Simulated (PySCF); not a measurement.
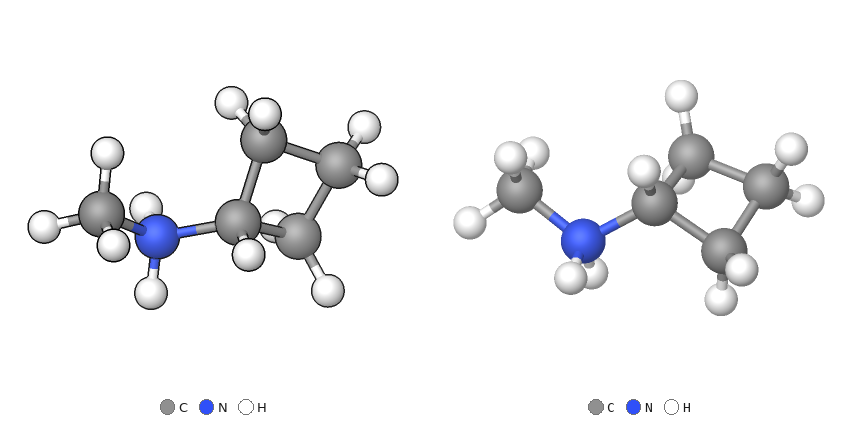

The same structure drawn twice, from different directions.

State: charge +1, singlet. The geometry was computed by an optimisation with PBE0-D3(BJ)/def2-SVP. No frequency run is at hand to confirm it as a minimum.

Question: What is the molecular formula?

Answer: C₅H₁₂N⁺, 18 atoms: 5 carbon, 12 hydrogen and 1 nitrogen.

Question: Give a SMILES string for it.

Answer: C[NH2+]C1CCC1

The PBE0-D3(BJ)/def2-SVP geometry optimisation behind this (18 atoms in its input) took 52 s of wall time on one thread (processor not recorded).
